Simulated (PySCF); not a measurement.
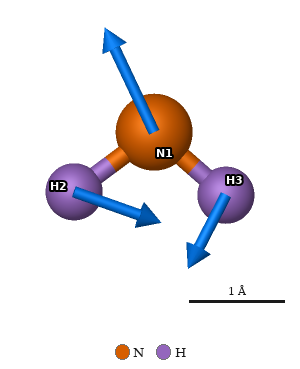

This is a relaxation of NH2 (charge −1). The starting structure is drawn; blue arrows show the displacements, 30 times their true length. The two geometries are superimposed by the best rigid fit.

A ball-and-stick model, seen face on.

The start comes from GFN2-xTB. Its atoms were then displaced at random by about 0.01 Å.

Level of theory: PBE0-D3(BJ)/def2-SVP geometry optimisation, gas phase (PySCF 2.14.0, density-fitted response routines). 

What did the optimiser do to the structure, and how much energy did it gain?

Answer. The energy falls by 0.061 eV in 4 geometry steps. The atom that moves furthest after the best rigid fit is N1 (0.041 Å). Largest moves by element: N 0.041 Å, H 0.033 Å. Some distances before and after: N1–H3 1.006 → 1.051 Å, N1–H2 1.060 → 1.051 Å. Bond angles that change, for instance: H2–N1–H3 102.2° → 96.1°. The run took 3.1 s on 1 thread of Intel(R) Xeon(R) Processor @ 2.50GHz, on a shared host.

Limits of the set-up: the basis has no diffuse functions, which an anion needs.
